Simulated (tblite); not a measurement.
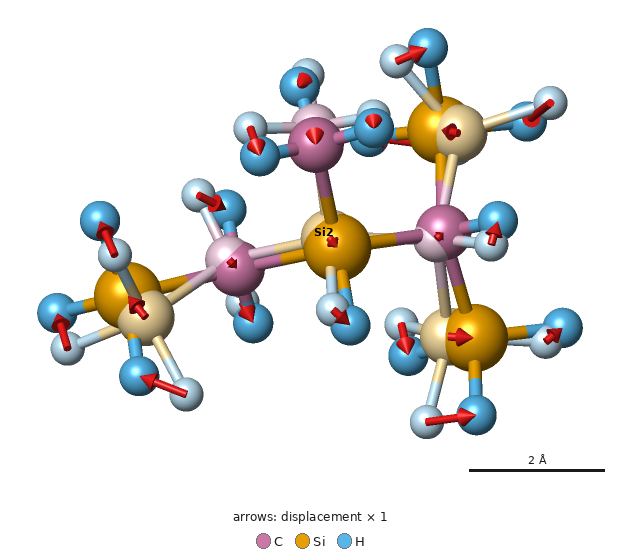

A relaxation of C$_{3}$H$_{16}$Si$_{4}$. The starting structure is drawn faded, the final one solid; red arrows show the displacements, at their true length. The two geometries are superimposed by the best rigid fit.

The picture is a ball-and-stick view, seen at a tilt.

Theory: GFN2-xTB geometry optimisation, gas phase in tblite. 

Atoms of which element are displaced furthest, and by how much?

Answer. Hydrogen: up to 1.34 Å, against 0.46 Å for silicon.

What did the optimiser do to the structure, and how much energy did it gain?

Answer. The largest moves after the best rigid fit, 1.34 Å, are those of H atoms. By element the largest moves are H 1.34 Å, Si 0.46 Å, C 0.43 Å. Near-neighbour distances that change, for instance: C–Si 1.846 → 1.912 Å, C–Si 1.864 → 1.902 Å, H–Si 1.492 → 1.465 Å, C–H 1.110 → 1.090 Å. Bond angles that change, for instance: Si–C–Si 107.2° → 115.7°, H–C–H 112.7° → 107.6°, C–Si–C 115.2° → 110.3°. Among other motions, groups turn about C–Si by about 50°, C–Si by about 25°. After 169 geometry steps the energy has fallen by 52.1 kJ/mol.

Cost: the GFN2-xTB geometry optimisation behind this (23 atoms in its input) took 3.2 s on one thread of Arm Neoverse N1, with a peak memory of 0.18 GiB. The host was shared with other jobs, which can slow a run.
